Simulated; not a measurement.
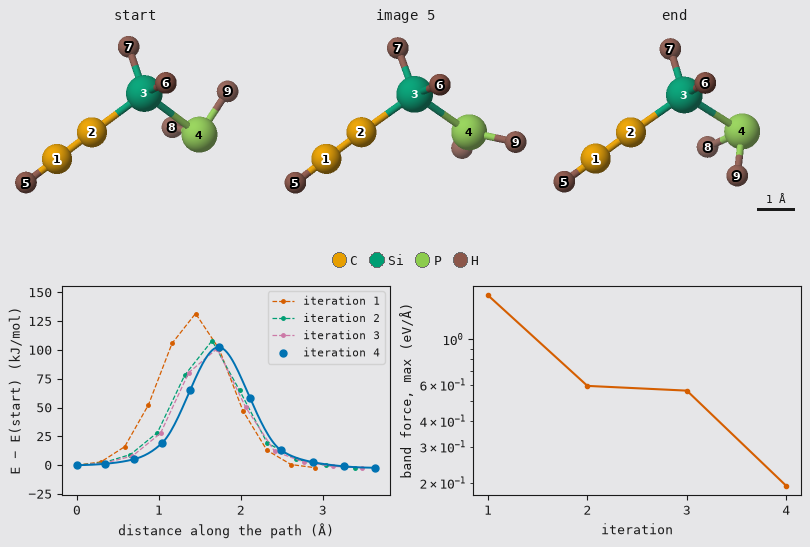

A search for the minimum-energy path of C2H5PSi by the nudged elastic band. Images are numbered from 0 (start) to 10 (end). The plot follows the band through its iterations. The picture is a ball-and-stick view, seen from a free direction.

All numbers below come from RKS LDA/def2-SVP.

Input file:
```yaml
crystal:
  periodic: [false, false, false]
  atoms:
    - { symbol: C, position_ang: [1.411907, 1.001774, -1.884527] }
    - { symbol: C, position_ang: [0.864323, 0.727482, -0.823935] }
    - { symbol: Si, position_ang: [0.030428, 0.286021, 0.73332] }
    - { symbol: P, position_ang: [-1.776984, -0.964144, 0.211431] }
    - { symbol: H, position_ang: [1.899973, 1.249183, -2.822746] }
    - { symbol: H, position_ang: [-0.448523, 1.540992, 1.413485] }
    - { symbol: H, position_ang: [1.01358, -0.412312, 1.636076] }
    - { symbol: H, position_ang: [-0.954311, -2.115898, -0.070435] }
    - { symbol: H, position_ang: [-1.951893, -1.359299, 1.590231] }
basis:
  gaussian: { orbitals: def2-SVP }
hamiltonian:
  xc: lda
neb:
  order_check: false
  images: 9
  f_tol: 0.5
  max_iterations: 60
  initial_path: idpp
  final_atoms:
    - { symbol: C, position_ang: [1.15063658, 0.88611339, -1.82592632] }
    - { symbol: C, position_ang: [0.77057374, 0.6394395, -0.68739981] }
    - { symbol: Si, position_ang: [0.16497429, 0.23123065, 0.98053263] }
    - { symbol: P, position_ang: [-1.48608491, -1.308622, 0.9680993] }
    - { symbol: H, position_ang: [1.49042928, 1.10787253, -2.83330865] }
    - { symbol: H, position_ang: [-0.36498353, 1.4774611, 1.63646467] }
    - { symbol: H, position_ang: [1.30200226, -0.31121867, 1.803366] }
    - { symbol: H, position_ang: [-0.76233121, -2.14437571, 0.0399084] }
    - { symbol: H, position_ang: [-2.1767165, -0.62410178, -0.09883623] }
```

Run as
```bash
dft run input.yaml --threads 1 --pin off --max-ram 2048MiB --backend cpu --events-out ev --progress --plain --runs-dir out
```

Judge this run.

Answer. The run is converged, with reservations. The band converged in 4 iterations. The largest component of the band force went from 1.6 to 0.19 eV/Å. The climbing image converged on the top of the path. Its curvatures weren't checked. The force threshold is loose. The first iteration put the highest image at 131.6 kJ/mol. The highest point, image 5, lies 102.4 kJ/mol above the start and 104.6 kJ/mol above the end; the end is at −2.3 kJ/mol relative to the start.

The run took 64 s on 1 thread of Arm Neoverse V2 (shared host), peak memory 0.27 GiB.
